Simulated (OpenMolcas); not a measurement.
**Multiconfigurational calculation for Pr³⁺ complex**

Pr³⁺ with 6 ligands (Br; octahedron, 2.79 Å), embedded in Cs2NaYBr6 by model potentials and point charges, whose field is part of the energies. Computed at this level: state-averaged CASSCF, active space 2 electrons in the shell 4f, basis ANO-RCC-VDZP on the metal and ANO-RCC-VDZP on the ligands, DKH2 scalar Hamiltonian, spin-orbit coupling by RASSI with atomic mean-field integrals (OpenMolcas).

## Input
```
&GATEWAY
Basis set
Pr.ANO-RCC-VDZP.
Pr1 0.0 0.0 0.0 Angstrom
End of basis
Basis set
Br.ANO-RCC-VDZP.
L1 2.790000 0.000000 0.000000 Angstrom
L2 0.000000 2.790000 0.000000 Angstrom
L3 0.000000 0.000000 2.790000 Angstrom
End of basis
Basis set
Na.EMB-AIMP.Al-Abdalla.7s4p.1s1p.ECP.Cs2NaYBr6.
PseudoCharge
* 3 symmetry-unique lattice sites within 7.6 angstrom
End of basis
Basis set
Cs.EMB-AIMP.Al-Abdalla.0s.0s.ECP.Cs2NaYBr6.
PseudoCharge
* 4 symmetry-unique lattice sites within 7.6 angstrom
End of basis
Basis set
Br.EMB-AIMP.Al-Abdalla.0s.0s.ECP.Cs2NaYBr6.
PseudoCharge
* 12 symmetry-unique lattice sites within 7.6 angstrom
End of basis
Symmetry
XYZ
AngMom=0.0 0.0 0.0
AMFI
RICD
XField
1570 Angstrom 0
* Evjen-weighted lattice charges
&SEWARD
&RASSCF
FileOrb=start.orb
Symmetry=1
Spin=3
nActEl=2 0 0
Inactive=69 66
Ras2=0 7
CIRoot=21 21 1
SDav=21
CIMx=300
Iter=150 100
PrWF=0.3
OrbListing=Nothing
MaxOrb=1
LevShft=1.0
>>> COPY $Project.JobIph JOB001
&RASSCF
FileOrb=start.orb
Symmetry=1
Spin=1
nActEl=2 0 0
Inactive=69 66
Ras2=0 7
CIRoot=28 28 1
SDav=28
CIMx=300
Iter=150 100
PrWF=0.3
OrbListing=Nothing
MaxOrb=0
CIOnly
LevShft=1.0
>>> COPY $Project.JobIph JOB002
&RASSI
NrOfJobIphs=2 21 27
1 2 3 4 5 6 7 8 9 10 11 12 13 14 15 16 17 18 19 20 21
1 2 3 4 5 6 7 8 9 10 11 12 13 14 15 16 17 18 19 20 21 22 23 24 25 26 27
IphNames
JOB001
JOB002
EJob
SpinOrbit
DIPRint=1.0
SOCoupling=1000.0
Subsets=2
Property=9
'ANGMOM' 1 'ANGMOM' 2 'ANGMOM' 3 'MLTPL  1' 1 'MLTPL  1' 2 'MLTPL  1' 3
'AMFI' 1 'AMFI' 2 'AMFI' 3
SOProperty=3
'ANGMOM' 1 'ANGMOM' 2 'ANGMOM' 3
```

The file start.orb holds starting orbitals from an earlier step. A driver script formed the levels outside the program, from RASSI's spin-orbit matrix and the active-space energies, averaged over the components of each term or state.

Launched with:
```bash
OMP_NUM_THREADS=1 MOLCAS_MEM=2457 MOLCAS_PROJECT=a pymolcas a.inp > a.log  # once for each step of the input, in one work folder
```

## Log (extracts)
```
--- SEWARD ---
Basis set label: PR.ANO-RCC...7S6P4D2F1G.

      Electronic valence basis set:
      ------------------
      Associated Effective Charge  59.000000 au
      Associated Actual Charge     59.000000 au
      Nuclear Model: Point charge

      Shell  nPrim  nBasis  Cartesian Spherical Contaminant
         s      25       7        X
         p      22       6        X
         d      15       4                 X
         f      11       2                 X
         g       4       1                 X
                  Relativistic Douglas-Kroll-Hess integrals:
                    - DKH order of Hamiltonian: 2
                    - DKH order of Properties : 0
                  Atomic mean-field integrals
--- RASSCF ---
Wave function specifications:
      -----------------------------

      Number of closed shell electrons         270
      Number of electrons in active shells       2
      Max number of holes in RAS1 space          0
      Max nr of electrons in RAS3 space          0
      Number of inactive orbitals              135
      Number of active orbitals                  7
      Number of secondary orbitals             112
      Spin quantum number                      1.0
      State symmetry                             1
Orbital specifications:
      -----------------------

      Symmetry species                           1   2
                                                ag  au
      Frozen orbitals                            0   0
      Inactive orbitals                         69  66
      Active orbitals                            0   7
      RAS1 orbitals                              0   0
      RAS2 orbitals                              0   7
      RAS3 orbitals                              0   0
      Secondary orbitals                        60  52
      Deleted orbitals                           0   0
      Number of basis functions                129 125
      Number of CSFs                            21
      Number of root(s) required                21
      Iter CI   SX   CI       RASSCF       Energy    max ROT     max BLB   max BLB  Level Ln srch  Step   QN
          iter iter root      energy       change     param      element    value   shift minimum  type update
 Nr of preliminary CI iterations:   1
      Total energies have been shifted. Add               -24000.00 au
        1   1   16    0  -856.42315633    0.00E+00   7.79E-02   64  72 1  2.34E-01*  0.75   0.00    SX    NO
        2   1   15    0  -856.80351962   -3.80E-01* -5.02E-02   64  72 1  1.42E-01*  0.74   0.00    SX    NO
        3   1   14    0  -856.88204952   -7.85E-02* -2.62E-02   64  72 1  7.73E-02*  0.78   0.00    SX    NO
        4   1   14    0  -856.90136969   -1.93E-02* -1.44E-02   64  72 1  4.34E-02*  0.80   0.00    SX    NO
        5   1   13    0  -856.90758464   -6.21E-03* -1.85E-02   64  72 1  2.54E-02*  0.81   2.41    LS   YES
        6   1   13    0  -856.91083965   -3.26E-03* -2.46E-03   22  90 1  4.75E-03*  0.82   1.10    QN   YES
        7   1   12    0  -856.91117573   -3.36E-04*  1.60E-03   22  90 1  2.19E-03*  0.82   1.66    LS   YES
        8   1   11    0  -856.91123755   -6.18E-05* -8.27E-04   55  72 1  1.60E-03*  0.82   1.00    QN   YES
        9   1   10    0  -856.91126948   -3.19E-05*  3.88E-04   22  84 1 -5.93E-04*  0.82   1.47    LS   YES
       10   1   10    0  -856.91127310   -3.62E-06*  3.26E-04   46  71 1 -6.60E-04*  0.82   1.00    QN   YES
       11   1   10    0  -856.91127673   -3.63E-06* -2.64E-04   46  71 1 -3.43E-04*  0.82   1.81    LS   YES
       12   1    9    0  -856.91127764   -9.09E-07* -1.19E-04   64  72 1 -3.04E-04*  0.82   1.01    QN   YES
       13   1    8    0  -856.91127809   -4.49E-07* -1.08E-04   64  72 1 -1.70E-04*  0.82   1.90    LS   YES
       14   1    8    0  -856.91127821   -1.25E-07* -3.03E-05    8  85 2 -1.38E-04*  0.82   0.98    QN   YES
       15   1    7    0  -856.91127828   -6.91E-08*  2.52E-05   28  73 1 -3.35E-05   0.82   1.83    LS   YES
       16   1    7    0  -856.91127830   -1.40E-08* -2.02E-05    9  86 2  6.86E-05   0.82   0.89    QN   YES
       17   1    7    0  -856.91127831   -1.04E-08* -9.32E-06   61 111 2 -1.47E-05   0.82   1.36    QN   YES
       18   1    6    0  -856.91127831   -1.91E-09  -3.51E-06    9  86 2 -6.08E-06   0.82   2.50    QN   YES
      Convergence after 18 iterations
       19   1    6    0  -856.91127831    2.95E-10  -3.51E-06    9  86 2 -3.03E-06   0.82   2.50    QN   YES
      Natural orbitals and occupation numbers for root  1
      sym 2:   0.042020  -0.000000   0.625741   0.332238   0.625741   0.332238   0.042020
      Natural orbitals and occupation numbers for root  2
      sym 2:   0.000000   0.576327   0.011825   0.011825   0.411848   0.411848   0.576327
      Natural orbitals and occupation numbers for root  3
      sym 2:   0.012850  -0.000000   0.579178   0.407972   0.407972   0.579178   0.012850
::    RASSCF root number  1 Total energy: -24856.93940510
::    RASSCF root number  2 Total energy: -24856.93940510
::    RASSCF root number  3 Total energy: -24856.93940510
::    RASSCF root number  4 Total energy: -24856.93788491
::    RASSCF root number  5 Total energy: -24856.93788491
::    RASSCF root number  6 Total energy: -24856.93788491
::    RASSCF root number  7 Total energy: -24856.93733222
::    RASSCF root number  8 Total energy: -24856.93733222
::    RASSCF root number  9 Total energy: -24856.93698308
::    RASSCF root number 10 Total energy: -24856.93698308
::    RASSCF root number 11 Total energy: -24856.93698308
::    RASSCF root number 12 Total energy: -24856.91195679
::    RASSCF root number 13 Total energy: -24856.91195679
::    RASSCF root number 14 Total energy: -24856.91195679
::    RASSCF root number 15 Total energy: -24856.91087711
::    RASSCF root number 16 Total energy: -24856.91087711
::    RASSCF root number 17 Total energy: -24856.91087711
::    RASSCF root number 18 Total energy: -24856.91013616
::    RASSCF root number 19 Total energy: -24856.81357430
::    RASSCF root number 20 Total energy: -24856.81357430
::    RASSCF root number 21 Total energy: -24856.81357430
--- RASSCF ---
Wave function specifications:
      -----------------------------

      Number of closed shell electrons         270
      Number of electrons in active shells       2
      Max number of holes in RAS1 space          0
      Max nr of electrons in RAS3 space          0
      Number of inactive orbitals              135
      Number of active orbitals                  7
      Number of secondary orbitals             112
      Spin quantum number                      0.0
      State symmetry                             1
Orbital specifications:
      -----------------------

      Symmetry species                           1   2
                                                ag  au
      Frozen orbitals                            0   0
      Inactive orbitals                         69  66
      Active orbitals                            0   7
      RAS1 orbitals                              0   0
      RAS2 orbitals                              0   7
      RAS3 orbitals                              0   0
      Secondary orbitals                        60  52
      Deleted orbitals                           0   0
      Number of basis functions                129 125
      Number of CSFs                            28
      Number of root(s) required                28
      Iter CI   SX   CI       RASSCF       Energy    max ROT     max BLB   max BLB  Level Ln srch  Step   QN
          iter iter root      energy       change     param      element    value   shift minimum  type update
 Nr of preliminary CI iterations:   1
        1   1    0    0-24856.84868041    0.00E+00   0.00E+00   73  80 2 -5.01E-03*  0.00   0.00    SX    NO
      Natural orbitals and occupation numbers for root  1
      sym 2:   0.052554   0.000000   0.069457   0.255101   0.168406   1.076432   0.378051
      Natural orbitals and occupation numbers for root  2
      sym 2:   0.141088   0.000000   0.884590   0.035130   0.762147   0.053366   0.123679
      Natural orbitals and occupation numbers for root  3
      sym 2:   0.000000   0.478014   0.478014   0.259873   0.259873   0.262114   0.262114
::    RASSCF root number  1 Total energy: -24856.90850018
::    RASSCF root number  2 Total energy: -24856.90850018
::    RASSCF root number  3 Total energy: -24856.90804739
::    RASSCF root number  4 Total energy: -24856.90804739
::    RASSCF root number  5 Total energy: -24856.90804739
::    RASSCF root number  6 Total energy: -24856.90745486
::    RASSCF root number  7 Total energy: -24856.90681052
::    RASSCF root number  8 Total energy: -24856.90681052
::    RASSCF root number  9 Total energy: -24856.90681052
::    RASSCF root number 10 Total energy: -24856.84496969
::    RASSCF root number 11 Total energy: -24856.84496969
::    RASSCF root number 12 Total energy: -24856.84496969
::    RASSCF root number 13 Total energy: -24856.84280266
::    RASSCF root number 14 Total energy: -24856.84280266
::    RASSCF root number 15 Total energy: -24856.82550307
::    RASSCF root number 16 Total energy: -24856.82518175
::    RASSCF root number 17 Total energy: -24856.82518175
::    RASSCF root number 18 Total energy: -24856.82518175
::    RASSCF root number 19 Total energy: -24856.82477716
::    RASSCF root number 20 Total energy: -24856.82477716
::    RASSCF root number 21 Total energy: -24856.82477716
::    RASSCF root number 22 Total energy: -24856.82360859
::    RASSCF root number 23 Total energy: -24856.82283817
::    RASSCF root number 24 Total energy: -24856.82283817
::    RASSCF root number 25 Total energy: -24856.82283817
::    RASSCF root number 26 Total energy: -24856.82257937
::    RASSCF root number 27 Total energy: -24856.82257937
::    RASSCF root number 28 Total energy: -24856.66085057
--- RASSI ---
SPIN-FREE ENERGIES:
  (Shifted by EMIN (a.u.) =     -24856.9394051024)

 SF State       Relative EMIN(au)   Rel lowest level(eV)    D:o, cm**(-1)

     1             0.0000000000        0.0000000000              0.0000
     2             0.0000000000        0.0000000000              0.0000
     3             0.0000000000        0.0000000000              0.0000
     4             0.0015201970        0.0413666684            333.6447
     5             0.0015201970        0.0413666684            333.6447
     6             0.0015201970        0.0413666684            333.6447
     7             0.0020728793        0.0564059187            454.9444
     8             0.0020728793        0.0564059187            454.9444
     9             0.0024220259        0.0659066832            531.5732
    10             0.0024220259        0.0659066832            531.5732
    11             0.0024220259        0.0659066832            531.5732
    12             0.0274483092        0.7469065444           6024.2076
    13             0.0274483092        0.7469065444           6024.2076
    14             0.0274483092        0.7469065444           6024.2076
    15             0.0285279927        0.7762862280           6261.1707
    16             0.0285279927        0.7762862280           6261.1707
    17             0.0285279927        0.7762862280           6261.1707
    18             0.0292689405        0.7964484444           6423.7899
    22             0.0309050692        0.8409697748           6782.8787
    23             0.0309050692        0.8409697748           6782.8787
    24             0.0313578614        0.8532908775           6882.2551
    25             0.0313578614        0.8532908775           6882.2551
    26             0.0313578614        0.8532908775           6882.2551
    27             0.0319503856        0.8694142820           7012.2991
    28             0.0325947285        0.8869477460           7153.7160
    29             0.0325947285        0.8869477460           7153.7160
    30             0.0325947285        0.8869477460           7153.7160
    31             0.0944355576        2.5697224340          20726.2092
    32             0.0944355576        2.5697224340          20726.2092
    33             0.0944355576        2.5697224340          20726.2092
    34             0.0966025919        2.6286904399          21201.8182
    35             0.0966025919        2.6286904399          21201.8182
    36             0.1139021814        3.0994362527          24998.6393
    37             0.1142235001        3.1081797806          25069.1606
    38             0.1142235001        3.1081797806          25069.1606
    39             0.1142235001        3.1081797806          25069.1606
    40             0.1146280872        3.1191891548          25157.9572
    41             0.1146280872        3.1191891548          25157.9572
    42             0.1146280872        3.1191891548          25157.9572
    43             0.1157966645        3.1509877645          25414.4303
Eigenvalues of complex Hamiltonian:
   -----------------------------------
  (Shifted by EMIN (a.u.) =     -24856.9394051024)

 SO State       Relative EMIN(au)   Rel lowest level(eV)    D:o, cm**(-1)

     1            -0.0118638389        0.0000000000              0.0000
     2            -0.0109772843        0.0241243787            194.5762
     3            -0.0109772843        0.0241243790            194.5762
     4            -0.0109772843        0.0241243792            194.5762
     5            -0.0103062878        0.0423831221            341.8429
     6            -0.0103062879        0.0423831211            341.8429
     7            -0.0096334395        0.0606922595            489.5161
     8            -0.0096334395        0.0606922596            489.5161
     9            -0.0096334395        0.0606922596            489.5161
    10            -0.0010664585        0.2938116863           2369.7511
    11            -0.0010664586        0.2938116859           2369.7511
    12            -0.0010664585        0.2938116862           2369.7511
    13            -0.0006059763        0.3063420463           2470.8152
    14            -0.0006059763        0.3063420463           2470.8152
    15            -0.0006059763        0.3063420466           2470.8152
    16             0.0000399950        0.3239198197           2612.5895
    17             0.0000399950        0.3239198205           2612.5895
    18             0.0003355523        0.3319623459           2677.4569
    19             0.0003355523        0.3319623459           2677.4569
    20             0.0003355523        0.3319623460           2677.4569
    21             0.0093175306        0.5763744260           4648.7733
    22             0.0093175306        0.5763744266           4648.7733
    23             0.0094593781        0.5802342939           4679.9052
    24             0.0094593781        0.5802342935           4679.9052
    25             0.0094593781        0.5802342933           4679.9052
    26             0.0103280948        0.6038732781           4870.5665
    27             0.0107773862        0.6160991203           4969.1745
    28             0.0107773862        0.6160991209           4969.1745
    29             0.0107773862        0.6160991208           4969.1745
    30             0.0110339347        0.6230801608           5025.4804
    31             0.0110339347        0.6230801607           5025.4804
    32             0.0110339347        0.6230801606           5025.4804
    33             0.0112277262        0.6283534967           5068.0127
    34             0.0195921880        0.8559620972           6903.7999
    35             0.0195921880        0.8559620959           6903.7999
    36             0.0200398824        0.8681444807           7002.0575
    37             0.0200398824        0.8681444815           7002.0575
    38             0.0200398824        0.8681444825           7002.0575
    39             0.0258036496        1.0249845779           8267.0581
    40             0.0258036496        1.0249845776           8267.0581
    41             0.0258036496        1.0249845779           8267.0581
Weights of the five most important spin-orbit-free states for each spin-orbit state.

 SO State  Total energy (au)           Spin-free states, spin, and weights
 -------------------------------------------------------------------------------------------------------
    1        -0.011864       3 1.0  0.3254    1 1.0  0.3254    2 1.0  0.3254   27 0.0  0.0231   13 1.0  0.0002
    2        -0.010977       2 1.0  0.2307    3 1.0  0.2207    5 1.0  0.1894    4 1.0  0.1734    7 1.0  0.1232
    3        -0.010977       1 1.0  0.2354    3 1.0  0.1946    6 1.0  0.1885    4 1.0  0.1238    8 1.0  0.1095
    4        -0.010977       1 1.0  0.2161    2 1.0  0.1993    6 1.0  0.1743    5 1.0  0.1229    8 1.0  0.0786
    5        -0.010306       6 1.0  0.3576   11 1.0  0.1471   10 1.0  0.1255    4 1.0  0.1230    5 1.0  0.0979
    6        -0.010306       5 1.0  0.2877    4 1.0  0.2626    9 1.0  0.1807    1 1.0  0.0745   10 1.0  0.0584
    7        -0.009633      10 1.0  0.2755    9 1.0  0.2690    7 1.0  0.2413    8 1.0  0.1444   29 0.0  0.0222
    8        -0.009633       8 1.0  0.3704   10 1.0  0.2825   11 1.0  0.2667   30 0.0  0.0240    7 1.0  0.0153
    9        -0.009633       7 1.0  0.3219    9 1.0  0.2803   11 1.0  0.2777    8 1.0  0.0638   28 0.0  0.0226
   10        -0.001066       2 1.0  0.2336    5 1.0  0.2015    3 1.0  0.1951    4 1.0  0.1410    1 1.0  0.0862
   11        -0.001066       1 1.0  0.2513    6 1.0  0.1922    5 1.0  0.1354    3 1.0  0.1341    2 1.0  0.1295
   12        -0.001066       4 1.0  0.1867    3 1.0  0.1857    1 1.0  0.1774    2 1.0  0.1518    6 1.0  0.1503
```

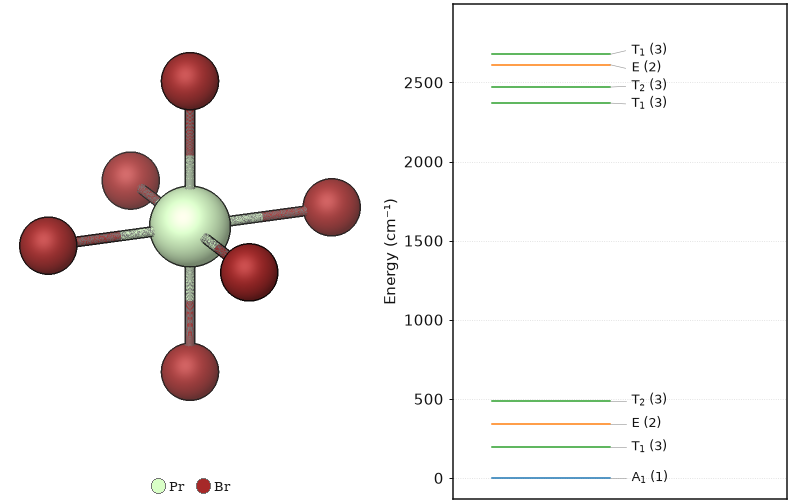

Fig. 1: Pr³⁺ (4f²) as a dopant in Cs₂NaYBr₆, a cluster with its 6 nearest Br⁻ at 2.790 Å (octahedron) embedded in model potentials and point charges; the geometry was set, not optimised, and its levels. Labels give the representation in O, Td, D4 or D3 as the site allows (double group for half-integer spin) where it could be assigned and, in brackets, the degeneracy; spin-free states, where drawn, share the zero of the spin-orbit levels. The ground level is A₁, non-degenerate, 98 % from states of spin multiplicity 3 (of the 28 states of multiplicity 1, 27 enter the spin-orbit step), effective J = 4.02, with |mJ| = 0 the largest share (58 %). The next level lies at 195 cm⁻¹ (T₁). The lowest J multiplet spreads over 490 cm⁻¹. The active orbitals hold 99 to 100 % metal character (Löwdin), and the Mulliken charge of the metal is +1.59.

## Summary

| quantity | value |
| --- | --- |
| outcome | converged |
| energy of the lowest spin-free term | −24856.93941 hartree |
| energy of the lowest spin-orbit level | −24856.95127 hartree |
| largest spread among components of a term | 0.0 cm⁻¹ |
| hardware | 1 thread of Arm Neoverse V1, 24 GiB of memory available, shared host |
| wall time | 1.8 min |
| peak memory | 0.6 GiB |

## Remarks

Without dynamic correlation the splittings between terms come out too large, often by 20 to 50 %. Caveats: covalent bonds, ligand orbitals missing from the active space; the geometry is set by hand, with no relaxation.
